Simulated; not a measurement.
# Dielectric response of NaI (001) films, part 5 of 5

Wanted: ε of rocksalt NaI (001) by finite fields on slabs, and the band edges against the vacuum where run.

Plane-wave DFT, PBE, built-in PAW (the session's first sound run).

So far, gap on the k-mesh (eV): step 2 (relaxation, 6 atoms, units 3) 3.77; step 21 (single point, 16 atoms, units 8, field 0.05 V/Å) 3.52; step 22 (single point, 16 atoms, units 8, field -0.05 V/Å) 3.52; step 24 (relaxing in the field, 16 atoms, units 8, field 0.05 V/Å) 3.64; step 25 (relaxing in the field, 16 atoms, units 8, field -0.05 V/Å) 3.64.

### 27. Electronic ε from the series

This step: plane-wave DFT, PBE, built-in PAW; permittivity from the thickness series, atoms held.

Each added layer adds t(1 − 1/ε) to the dipole term, so the slope against thickness gives ε without a choice of where the film ends.

This step gave:

| Item | Value |
| --- | --- |
| slope | 0.7004 |
| intercept of the fit | 2.533 Å |
| ε of the interior | 3.338 |

Table of equivalent conductor thickness by distance between the outer atoms:

```
distance between the outer atoms (Å)  equivalent conductor thickness (Å)
                                6.68                                7.21
                               13.27                                11.8
                               23.11                                18.7
```

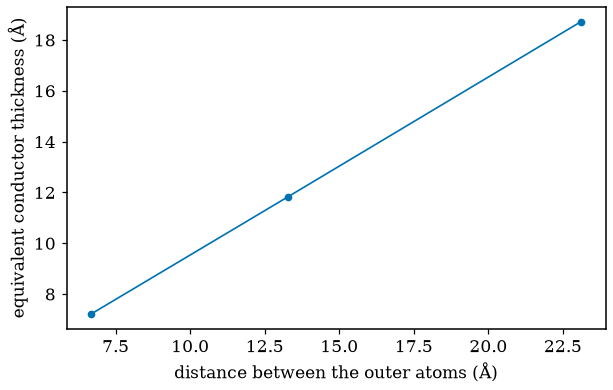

Equivalent conductor thickness, plotted against distance between the outer atoms.

By hand, from the thinnest and the thickest film: slope = (18.725 − 7.214) / (23.113 − 6.676) = 0.700, so ε = 1/(1 − 0.700) = 3.34.

### 28. Static ε from the series

This step: plane-wave DFT, PBE, built-in PAW; permittivity from the thickness series, atoms relaxed.

The same fit for the relaxed films. The nearer its slope lies to 1, the more ε hangs on small errors.

Numbers from this step:

```yaml
slope: 0.8779
intercept_of_the_fit: 3.553 Å
eps_of_the_interior: 8.191
```

Table of equivalent conductor thickness by distance between the outer atoms:

```
distance between the outer atoms (Å)  equivalent conductor thickness (Å)
                                6.68                                9.45
                               13.27                                15.2
                               23.12                                23.9
```

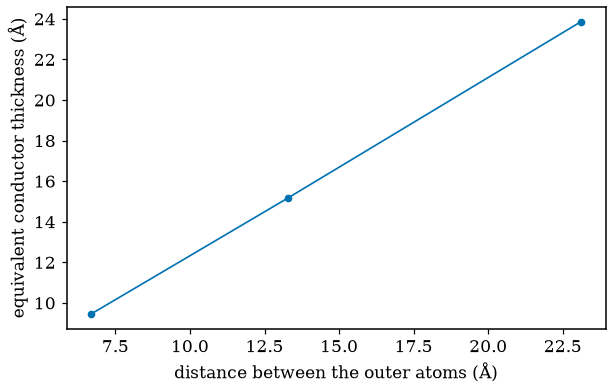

Equivalent conductor thickness against distance between the outer atoms.

By hand, from the thinnest and the thickest film: slope = (23.868 − 9.450) / (23.118 − 6.685) = 0.877, so ε = 1/(1 − 0.877) = 8.16. One nm of such a film has the capacitance of 3.9/8.16 = 0.48 nm of SiO₂ (its equivalent oxide thickness).

### 29. The bulk crystal

This step: plane-wave DFT, PBE, built-in PAW.

System of this step: rocksalt NaI. Symmetry: Fm-3m, No. 225, cubic system. The conventional cell has a = 6.470 Å, b = 6.470 Å, c = 6.470 Å, α = 90.00°, β = 90.00°, γ = 90.00°. Nearest to Na lie 6 I at 3.23 Å. Nearest to I lie 6 Na at 3.23 Å. Farther neighbours and most contacts between anions are not listed.

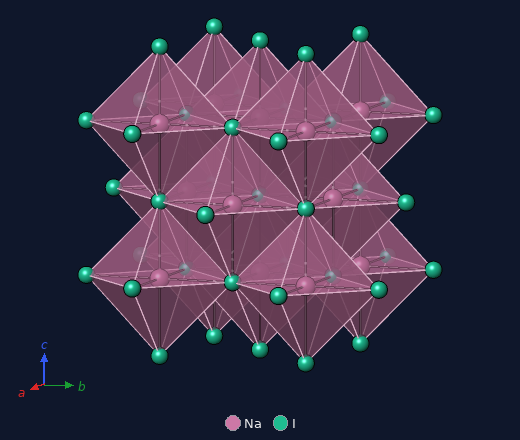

The cell of this step (sodium pink, iodine teal). Some periodic images of atoms are drawn too.

Band edges are better read in the bulk than in a thin slab, where confinement and surface states shift them. The bulk run gives them against its mean potential.

input.yaml

```yaml
crystal:
  lattice:
    - [0.0, 3.235, 3.235]
    - [3.235, 0.0, 3.235]
    - [3.235, 3.235, 0.0]
  atoms:
    - { symbol: Na, position: [0.0, 0.0, 0.0] }
    - { symbol: I, position: [0.5, 0.5, 0.5] }
kpoints:
  mp_grid: { grid: [8, 8, 8] }
  band_path: { path: [VBM, CBM], npoints: 1 }
hamiltonian:
  xc: pbe
scf:
  occupations: { method: fixed }
  convergence: { dr2_threshold: 1.0e-09 }
output:
  eigenvalues: true
checkpoint:
  write: bulk.run
  compress: false
  write_wavefunctions: false
```

Launch:

```console
$ dft run input.yaml --threads 4 --pin off --max-ram 12288MiB --backend cpu --events-out ev --progress --plain --runs-dir out
```

Numbers of over 12 decimals in the logs are rounded to 6 here.

The program printed:

```text
[...]
Crystal: 2 atoms, lattice volume = 67.710 Å³
Basis set: ecut = 420 eV, 1363 PW (Γ)
Bands: 17, of which v1, the nominal top of the filled ones, is band 13 counted from 1 (12 counted from 0)
Symmetry: 48 space group operations
[...]
k-points: 29 of 512
[...]
SCF iter   1: F=—  HF=-9001.882585 eV  |F-HF|=—  |Δ(HF+E_count)|=         —  Δρ=5.19e-4  dr2=3.86e-4  ethr=1.77e-3  ⟨swp⟩=5.1  Hψ=2178  notcnv=0  defer=52
[...]
SCF iter  10: F=-9001.882477 eV  HF=-9001.882477 eV  |F-HF|=4.91e-11  |Δ(HF+E_count)|=   1.36e-7  Δρ=3.34e-7  dr2=9.50e-11  ethr=3.85e-12  ⟨swp⟩=5.0  Hψ=2430  notcnv=0
SCF 1 converged in 10 iterations: F = -9001.882477 eV  dr2 = 9.50e-11
[...]
SCF converged after 10 iterations
Free energy (F): -9001.882477 eV
[...]
Internal energy: -9001.882477 eV  (E = F + TS)
E sigma→0 (E₀):  -9001.882477 eV
Fermi energy:    3.045025 eV
[...]
--- Band table (eV; the first three rows and the last of 29) ---
  k-point 0: bands = [... 9 lower, -7.9749, 3.0450, 3.0450, 3.0450, 6.6926, 11.0065, 11.0065, 11.0065]
  k-point 1: bands = [... 9 lower, -7.9320, 2.5844, 3.0005, 3.0005, 7.2123, 10.6342, 11.1580, 11.1580]
  k-point 2: bands = [... 9 lower, -7.8244, 1.7536, 2.8981, 2.8981, 7.9791, 10.5653, 11.0399, 11.0399]
  k-point 28: bands = [... 9 lower, -7.5756, 1.6373, 1.6373, 2.1127, 8.8801, 10.5446, 10.5446, 10.9719]
```

Elapsed: 1.3 s, on 4 threads of Arm Neoverse V2, shared host; peak memory 0.31 GiB.

This step gave:

```yaml
gap_on_the_k_mesh: 3.648 eV
gap_along_the_path: 3.648 eV
smallest_direct_gap_along_the_path: 3.648 eV
gap_the_smaller_of_path_and_mesh: 3.648 eV
```

The gap is 3.65 eV.

### 30. Band edges against the vacuum, levels PBE

This step: plane-wave DFT, PBE, built-in PAW; band edges against the vacuum, bulk levels by PBE.

System of this step: NaI (001), 8 units. The cell holds 16 atoms: 8 Na and 8 I. Its edges and angles: a = 4.575 Å, b = 4.575 Å, c = 40.645 Å, α = 90.0°, β = 90.0°, γ = 90.0°. It derives from NaI (rocksalt NaI). Vacuum lies along c.

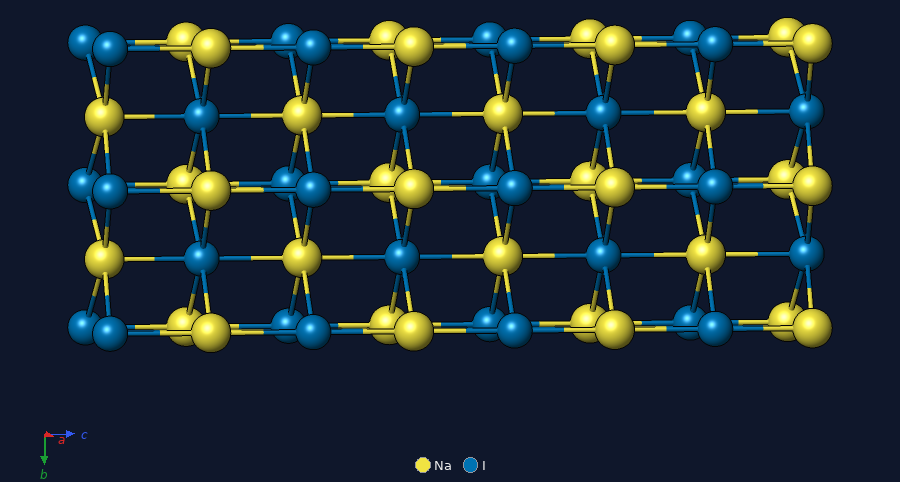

The cell of this step (sodium yellow, iodine blue). 1×2×1 cells are drawn. Some periodic images of atoms are drawn too.

The averaged potential in the middle of the thickest slab ties the bulk's levels to the vacuum level.

align.yaml

```yaml
surface:
  bulk: { run: bulk.run }
  slab: { run: end8.run, axis: 3 }
  face: plus
  period: 3.235
```

Launch:

```console
$ dft align-bands align.yaml -- --threads 4 --pin off
```

The program printed:

```text
plus face
ionisation energy 5.873 eV
electron affinity 2.225 eV
  bulk: levels by pbe on the potential of pbe; from 18.70 to 21.94 Å its average varies by 0.1465 eV and climbs by +0.0000; the bulk's density to 1.59 % (its layers are strained against the bulk's: take a thicker slab or side, or run the bulk at their strain)
  vacuum: slopes by 0.0000 eV/Å; line-up 4.6634 eV
  the slab's own level stands -0.103 eV from the bulk's
  of the slab's run: its band edges are its mesh's, and a band can turn off it. A run with kpoints.band_path: { path: [VBM, CBM], npoints: 1 } finds the zone's; the potential's macroscopic average varies by 0.1465 eV from 18.705 to 21.940 Å, more than 0.03 eV: the crystal is too thin there to have an interior, or the window reaches out of it, or the period is not the layers'
```

Wall time 0.06 s (4 threads).

This step gave:

- ionisation energy: 5.873 eV
- electron affinity: 2.225 eV
- slab level shift: -0.1032 eV

Check by hand: ionisation energy less affinity, 5.87 − (2.23) = 3.65 eV, is the bulk gap at this level.

The program warns that the averaged potential varies by 0.15 eV in the slab's middle, which these edges carry as an error.

### 31. The bulk with HSE06, k-mesh 6×6×6

This step: plane-wave DFT, HSE06, built-in PAW.

System of this step: rocksalt NaI. It takes space group Fm-3m (No. 225, cubic). Conventional cell: a = 6.470 Å, b = 6.470 Å, c = 6.470 Å, α = 90.00°, β = 90.00°, γ = 90.00°. Nearest to Na lie 6 I at 3.23 Å. I has 6 Na at 3.23 Å nearest. Farther neighbours and most contacts between anions are not listed.

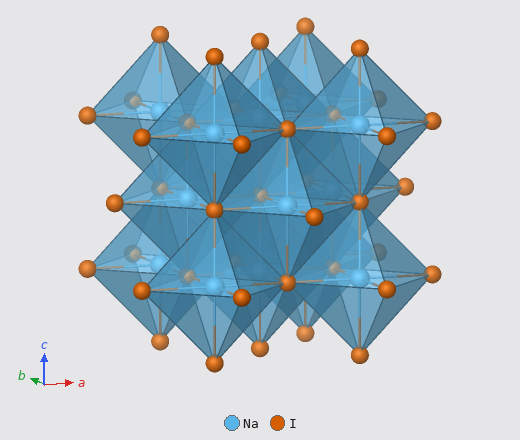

The cell of this step (sodium blue, iodine orange). Some periodic images of atoms are drawn too.

A hybrid functional removes part of the gap error, and is affordable in the small bulk cell.

input.yaml, the sections that differ from step 29:

```yaml
kpoints:
  mp_grid: { grid: [6, 6, 6] }
hamiltonian:
  xc: hse06
scf:
  occupations: { method: fixed }
  convergence: { dr2_threshold: 1.0e-08 }
checkpoint:
  write: bulk-hse.run
  compress: false
  write_wavefunctions: false
# crystal, output: as in step 29
```

Launch:

```console
$ dft run input.yaml --threads 4 --pin off --max-ram 12288MiB --backend cpu --events-out ev --progress --plain --runs-dir out
```

The program printed:

```text
[...]
davidson cushion auto → on  (no smearing: the cushion is to keep the highest requested band from converging to the state above it; pin scf.eigensolver.cushion to override)
Crystal: 2 atoms, lattice volume = 67.710 Å³
Basis set: ecut = 420 eV, 1363 PW (Γ)
Bands: 17, of which v1, the nominal top of the filled ones, is band 13 counted from 1 (12 counted from 0)
Symmetry: 48 space group operations
[...]
k-points: 16 of 216
[...]
SCF iter   1: F=—  HF=-9001.882019 eV  |F-HF|=—  |Δ(HF+E_count)|=         —  Δρ=4.82e-4  dr2=2.79e-4  ethr=1.77e-3  ⟨swp⟩=2.0  Hψ=1858  notcnv=0
[...]
SCF iter   2: F=-9001.882057 eV  HF=-9001.882023 eV  |F-HF|=3.41e-5  |Δ(HF+E_count)|=   4.11e-6  Δρ=1.12e-4  dr2=3.79e-6  ethr=1.47e-8  ⟨swp⟩=3.5  Hψ=1609  notcnv=0  defer=3
SCF 1 stopped early in 2 iterations: F = -9001.882057 eV  dr2 = 3.79e-6
[...]
Exchange kernel: α = 0.2500, screened, ω = 0.2079 Å⁻¹, Wigner–Seitz truncation, v(0) = 1046.8999 eV·Å³, q-mesh 6×6×6, nearest image of the exchange supercell L = 27.45 Å, pair-density grid 18×18×18, without the augmentation charges, whose exchange is taken in its separable form by FFT convolution over the k-point mesh (sized by the pseudopotential files, 25×25×25 at the most), smooth part of the exact exchange by density-matrix convolution
Frozen-core exchange: fock
SCF iter   1: F=—  HF=-9006.884385 eV  |F-HF|=—  |Δ(HF+E_count)|=         —  Δρ=3.62e-3  dr2=5.26e-3  ethr=1.46e-7  ⟨swp⟩=7.3  Hψ=1406  notcnv=0
[...]
SCF iter   5: F=-9006.884095 eV  HF=-9006.884095 eV  |F-HF|=6.98e-8  |Δ(HF+E_count)|=   2.22e-5  Δρ=2.32e-5  dr2=3.24e-7  ethr=2.82e-8  ⟨swp⟩=4.0  Hψ=772  notcnv=0
SCF 2 stopped early in 5 iterations: F = -9006.884095 eV  dr2 = 3.24e-7
hybrid outer 1: dexx = +2.557e-3 eV, tail = 8.46e-6 eV
[...]
Frozen-core exchange: fock
SCF iter   1: F=—  HF=-9006.883999 eV  |F-HF|=—  |Δ(HF+E_count)|=         —  Δρ=4.38e-5  dr2=8.89e-7  ethr=1.63e-7  ⟨swp⟩=3.0  Hψ=645  notcnv=0
[...]
SCF iter   3: F=-9006.883998 eV  HF=-9006.883998 eV  |F-HF|=5.64e-9  |Δ(HF+E_count)|=   8.13e-8  Δρ=3.94e-6  dr2=5.89e-9  ethr=5.93e-11  ⟨swp⟩=4.1  Hψ=796  notcnv=0
SCF 3 converged in 3 iterations: F = -9006.883998 eV  dr2 = 5.89e-9
hybrid outer 2: dexx = +9.502e-8 eV, tail = 1.84e-8 eV, Δε = 3.07e-3 eV (about 1.91e-4 eV left of the loop's levels)
hybrid SCF converged: 2 outer / 8 inner (+2 warm-up), last move |dexx| = 9.50e-8 eV, tail = 1.84e-8 eV
[...]
Free energy (F): -9006.883998 eV
Frozen-core exchange: fock
[...]
Internal energy: -9006.883998 eV  (E = F + TS)
E sigma→0 (E₀):  -9006.883998 eV
Fermi energy:    2.345380 eV
[...]
--- Band table (eV; the first three rows and the last of 16) ---
  k-point 0: bands = [... 9 lower, -9.6084, 2.3454, 2.3454, 2.3454, 7.0226, 11.3657, 11.3657, 11.3657]
  k-point 1: bands = [... 9 lower, -9.5241, 1.5893, 2.2642, 2.2642, 7.8383, 10.8530, 11.5755, 11.5755]
  k-point 2: bands = [... 9 lower, -9.3448, 0.4728, 2.1118, 2.1118, 8.4544, 11.1589, 11.1589, 11.5217]
  k-point 15: bands = [... 9 lower, -9.1509, 0.5446, 1.1567, 1.4042, 8.7725, 9.8391, 12.0379, 12.1678]
```

Run time: 8.3 s. Hardware: 4 threads; peak memory 1.9 GiB.

Numbers from this step:

```yaml
gap_on_the_k_mesh: 4.677 eV
```

The gap is 4.68 eV.

### 32. Band edges against the vacuum, levels HSE06

This step: plane-wave DFT, PBE, built-in PAW; band edges against the vacuum, bulk levels by HSE06.

System of this step: NaI (001), 8 units. The cell holds 16 atoms: 8 Na and 8 I. Its edges and angles: a = 4.575 Å, b = 4.575 Å, c = 40.645 Å, α = 90.0°, β = 90.0°, γ = 90.0°. It derives from NaI (rocksalt NaI). Vacuum lies along c.

The same line-up with the hybrid's levels.

align.yaml

```yaml
surface:
  bulk: { run: bulk.run, levels_from: { run: bulk-hse.run } }
  slab: { run: end8.run, axis: 3 }
  face: plus
  period: 3.235
```

Launch:

```console
$ dft align-bands align.yaml -- --threads 4 --pin off
```

The program printed:

```text
plus face
ionisation energy 6.573 eV
electron affinity 1.895 eV
  bulk: levels by hse06 on the potential of pbe; from 18.70 to 21.94 Å its average varies by 0.1465 eV and climbs by +0.0000; the bulk's density to 1.59 % (its layers are strained against the bulk's: take a thicker slab or side, or run the bulk at their strain)
  vacuum: slopes by 0.0000 eV/Å; line-up 4.6634 eV
  of the bulk's run: of the levels' run: its band edges are its mesh's, and a band can turn off it. A run with kpoints.band_path: { path: [VBM, CBM], npoints: 1 } finds the zone's; its band edges are of a coarser mesh than the slab's or the interface's, whose density can shift them: a run under levels_from is taken as it is
[...]
```

The job ended after 0.08 s (4 threads).

This step gave:

```yaml
ionisation_energy: 6.573 eV
electron_affinity: 1.895 eV
```

Check by hand: ionisation energy less affinity, 6.57 − (1.90) = 4.68 eV, is the bulk gap at this level.

The program warns that the averaged potential varies by 0.15 eV in the slab's middle, which these edges carry as an error.

### 33. Varying the input: efield.amplitude = 0.1

This step: plane-wave DFT, PBE, built-in PAW.

System of this step: NaI (001), 3 units. The cell holds 6 atoms: 3 Na and 3 I. Cell: a = 4.575 Å, b = 4.575 Å, c = 24.470 Å, α = 90.0°, β = 90.0°, γ = 90.0°. It derives from NaI (rocksalt NaI). Vacuum lies along c.

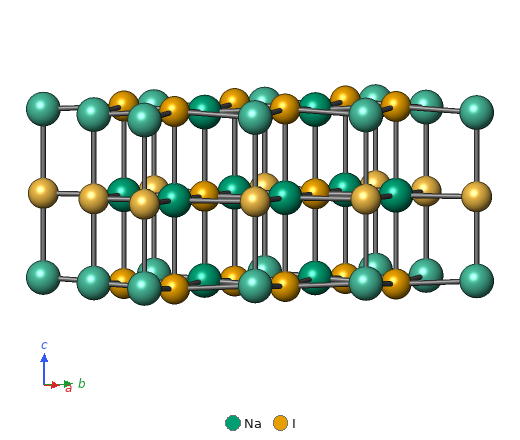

The cell of this step (sodium teal, iodine orange). 1×2×1 cells are drawn. Some periodic images of atoms are drawn too.

A run with a changed input: it repeats the earlier run at 0.05 V/Å, 3 units with efield.amplitude from 0.05 to 0.1.

input.yaml

```yaml
crystal:
  lattice:
    - [4.57498087, 0.0, 0.0]
    - [0.0, 4.57498087, 0.0]
    - [0.0, 0.0, 24.47]
  atoms:
    - { symbol: Na, position: [0.5, 0.5, 0.3705422747] }
    - { symbol: I, position: [0.0, 0.0, 0.3635838753] }
    - { symbol: Na, position: [0.0, 0.0, 0.5000000111] }
    - { symbol: I, position: [0.5, 0.5, 0.4999999712] }
    - { symbol: Na, position: [0.5, 0.5, 0.6294577674] }
    - { symbol: I, position: [0.0, 0.0, 0.6364161004] }
kpoints:
  mp_grid: { grid: [6, 6, 1] }
hamiltonian:
  xc: pbe
scf:
  occupations: { method: fixed }
  convergence: { dr2_threshold: 1.0e-10 }
efield:
  axis: 3
  dipole_correction: true
  ramp_position: 0.97
  ramp_width: 0.06
  amplitude: 0.1
output:
  write_potential: true
  write_density: true
  volumetric_format: npy
```

Launch:

```console
$ dft run input.yaml --threads 4 --pin off --max-ram 12288MiB --backend cpu --events-out ev --progress --plain --runs-dir out
```

The program printed:

```text
[...]
Crystal: 6 atoms, lattice volume = 512.168 Å³
Basis set: ecut = 420 eV, 10041 PW (Γ)
Bands: 47, of which v1, the nominal top of the filled ones, is band 39 counted from 1 (38 counted from 0)
Symmetry: 8 space group operations
k-points: 10 of 36
[...]
SCF iter  11: F=-27005.426638 eV  HF=-27005.426638 eV  |F-HF|=2.55e-11  |Δ(HF+E_count)|=  4.69e-10  Δρ=7.42e-8  dr2=1.92e-11  ethr=1.00e-12  p=0.083 e·Å  D=2.95e-2 V/Å  ΔV_dip=-0.72 eV  dr2_dipole=7.27e-13  V_vac-E_F(+/−)=6.67/5.17 eV  ⟨swp⟩=20.5  Hψ=2706  notcnv=0
SCF 1 converged in 11 iterations: F = -27005.426638 eV  dr2 = 1.92e-11
[...]
SCF converged after 11 iterations
[...]
Free energy (F): -27005.426638 eV
[...]
Internal energy: -27005.426638 eV  (E = F + TS)
E sigma→0 (E₀):  -27005.426638 eV
Fermi energy:    -2.378226 eV
Dipole field:    D = 0.029482 V/Å  (p = 0.083445 e·Å, saw-weighted, corrected)
Work function:   not extracted (applied field tilts the vacuum); planar V_es + V_field profile in the machine report
[...]
--- Band table (eV; the first three rows and the last of 10) ---
  k-point 0: bands = [... 35 lower, -2.6284, -2.6005, -2.4057, -2.4057, 1.3034, 1.9706, 2.3911, 3.0071, ... 4 higher]
  k-point 1: bands = [... 35 lower, -2.7244, -2.6056, -2.5116, -2.3981, 1.8117, 2.2840, 2.7502, 3.2043, ... 4 higher]
  k-point 2: bands = [... 35 lower, -2.7450, -2.6125, -2.5722, -2.3852, 2.6086, 2.8614, 3.0274, 3.6377, ... 4 higher]
  k-point 9: bands = [... 35 lower, -3.2832, -3.2832, -2.8642, -2.6453, 2.1375, 2.6233, 2.6701, 3.5960, ... 4 higher]
```

It took 7.8 s on 4 threads; peak memory 0.89 GiB.

This step gave:

```yaml
gap_on_the_k_mesh: 3.682 eV
dipole_along_the_normal: 0.08345 e·Å
```

```
                     quantity  this run  earlier run  difference
dipole along the normal (e·Å)   0.08345      0.04172       0.042
       gap on the k-mesh (eV)     3.682        3.747      -0.065
```

The applied field differs between the two, so the dipoles differ in any case.

Besides the dipole, what moves beyond 0.01 in its unit (for the dipole 0.5 % and 5e-5 e·Å): gap on the k-mesh (-0.065 eV).

### 34. Summary of results

| Property | Result |
| --- | --- |
| electronic ε from the thickness series | 3.34 |
| static ε from the thickness series | 8.19 |
| local electronic ε, middle of 8 units | 3.35 |
| ionisation energy, levels by PBE | 5.87 eV |
| electron affinity, levels by PBE | 2.23 eV |
| ionisation energy, levels by HSE06 | 6.57 eV |
| electron affinity, levels by HSE06 | 1.90 eV |

**Reading.** The films give an electronic ε of 3.34 and a static ε of 8.19. The slope of the series and the field inside the thickest film give 3.34 and 3.35, in agreement. Ions raise ε from 3.34 to 8.19. HSE06 levels deepen the valence edge by 0.70 eV on the same PBE surface dipole. The alignment warns that the averaged potential still varies by 0.15 eV in the slab's middle, which the band edges carry as an error. The in-plane lattice constants are held at typed bulk values. Semilocal functionals tend to overestimate the electronic ε a little.

[Logs are printed without paths, hosts, clocks, repeated set-up lines and the standing remarks that a program may print on its own settings, such as how far it seeks lower states.]

[Hosts, paths, dates, database ids (printed as entryN), source tags and the programs' standing remarks are cut or masked in the printed files.]

[Maps of the electrostatic potential energy from the program leave out the sawtooth potential of an applied field or a dipole correction, so their vacuum need not be flat; planar profiles and work functions include it.]
